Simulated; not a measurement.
**Al₂F₄H₂ (SMILES [F][AlH-]1[F+][AlH-]([F])[F+]1): density, localisation and related maps**

```yaml
atoms:
  - { symbol: Al, position_ang: [1.2848, 0.0388, 0.5690] }
  - { symbol: Al, position_ang: [-1.2923, 0.0428, -0.5517] }
  - { symbol: F, position_ang: [2.0268, -1.4407, 0.5170] }
  - { symbol: F, position_ang: [0.4505, 0.3300, -1.0347] }
  - { symbol: F, position_ang: [-1.7639, -1.4347, -1.1317] }
  - { symbol: F, position_ang: [-0.4622, -0.2014, 1.0620] }
  - { symbol: H, position_ang: [1.9189, 1.3295, 1.1725] }
  - { symbol: H, position_ang: [-2.1627, 1.3358, -0.6024] }
```

Geometry: PBE0-D4/def2-SVP.

Level of theory: isolated molecule in a Gaussian basis; Kohn-Sham density functional theory, functional PBE0.

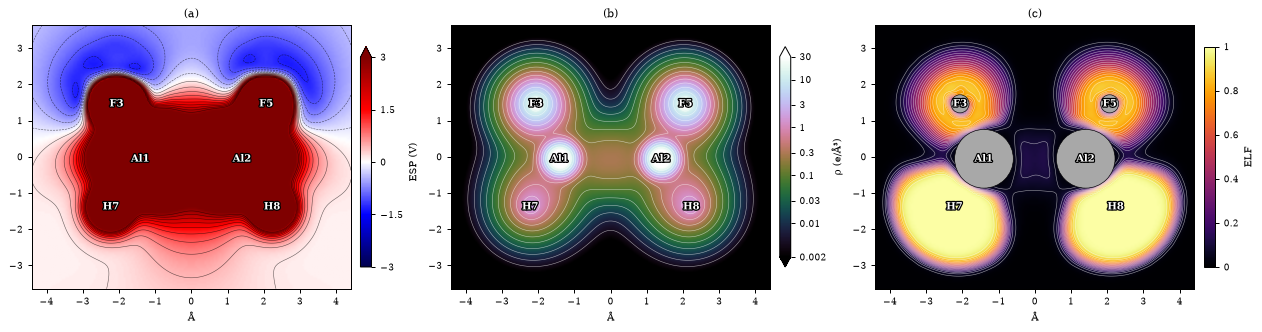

Figure 1. (a) electrostatic potential; (b) electron density; (c) electron localisation function on the plane of atoms F3, Al1 and H7. Grey discs cover the atomic cores in the ELF map.

Read the bonding off the picture.

Answer.
- The plane passes through Al, F and H nuclei.
- Al–F (1.66 Å): the density is about 0.82 e/Å³ at the midpoint; the ELF peaks at about 0.85 in the valence shell of F, 0.6 Å from its nucleus, and is about 0.30 at the midpoint.
- Al–H (1.56 Å): ρ at the midpoint is about 0.59 e/Å³; the ELF climbs to about 1 towards the hydrogen.
- The ELF also peaks beside F5 and F3, away from the bonds: lone-pair regions.
- In this plane, outside the dense part of the molecule, the potential is most negative (−1.3 V) near F3 and F5.

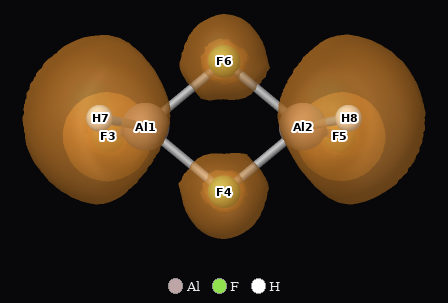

Figure 2. Isosurface of the ELF at 0.75 (orange), seen from one side. Only the valence region is drawn (cores and ρ < 0.01 e/Å³ removed).

What do the ELF domains correspond to?

Answer. The surface consists of two regions around hydrogen nuclei and four regions wrapped around F (the valence shell of each).

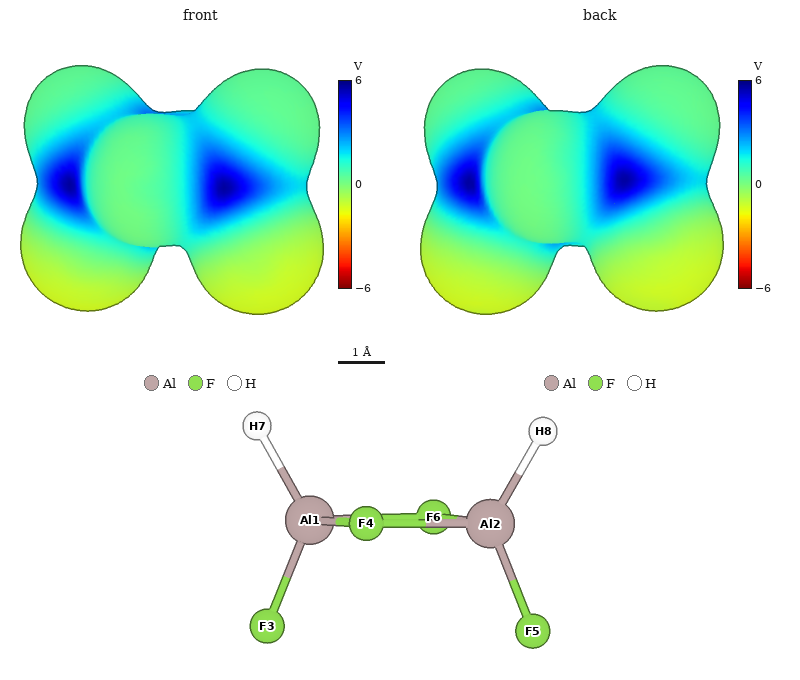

Figure 3. The molecular electrostatic potential painted on the density surface at 0.004 e/bohr³, seen from the front and from behind; red is negative and blue positive. The bare structure is drawn below in the same view.

Which sites attract a positive test charge, and which a negative one?

Answer. A positive charge is drawn to the negative regions and a negative charge to the positive ones. The most negative region (about −1.3 V, or −30 kcal/mol for a unit charge) lies over F3 and F5, the most positive (about +5.4 V, or +125 kcal/mol for a unit charge) over Al1 and Al2.

What dipole moment does the calculation give?

Answer. Its dipole moment is 2.72 D.

Timing: the run behind this (8 atoms in its input) needed 4.5 s (wall time) on 2 threads of Arm Neoverse V2. Launch command: `dft run input.yaml --threads 2 --pin off --max-ram 5220MiB --events-out events.jsonl --progress --plain --runs-dir runs`. The host was shared, so the time is rough. The program was a development build.
